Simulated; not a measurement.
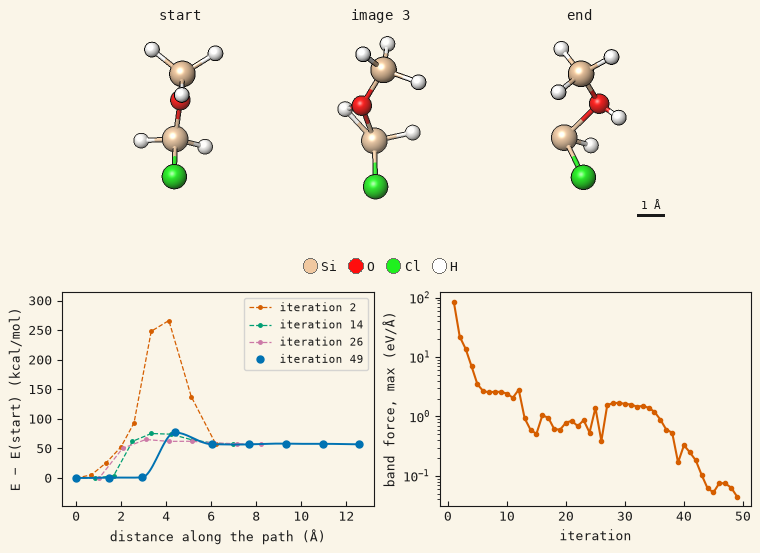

NEB run on Si₂H₅OCl. Images are numbered from 0 (start) to 8 (end). The plot follows the band through its iterations. Style: ball-and-stick. Shown from a free direction.

Level of theory: RKS r2SCAN-D4/def2-SVP. Settings: 7 movable images; climbing image; force threshold 0.05 eV/Å; iteration limit 60; starting path through a guess of the saddle point.

Q: How did the profile develop, and is the result final?

A: The run is converged, with reservations. The band converged in 49 iterations. The largest component of the band force went from 85 to 0.045 eV/Å. The climbing image converged on the top of the path. Its vibrational analysis gives one imaginary mode (1370i cm⁻¹), as a transition state must have. The first iteration put the highest image at 537.4 kcal/mol. The energy climbs by 77.0 kcal/mol to image 3 and then falls by 20.0 kcal/mol, so the end point sits at +56.9 kcal/mol.

Cost: 16 min on 2 threads of AMD EPYC 7R43 64-Core Processor (Zen 3), with other jobs on the host, peak memory 0.18 GiB.
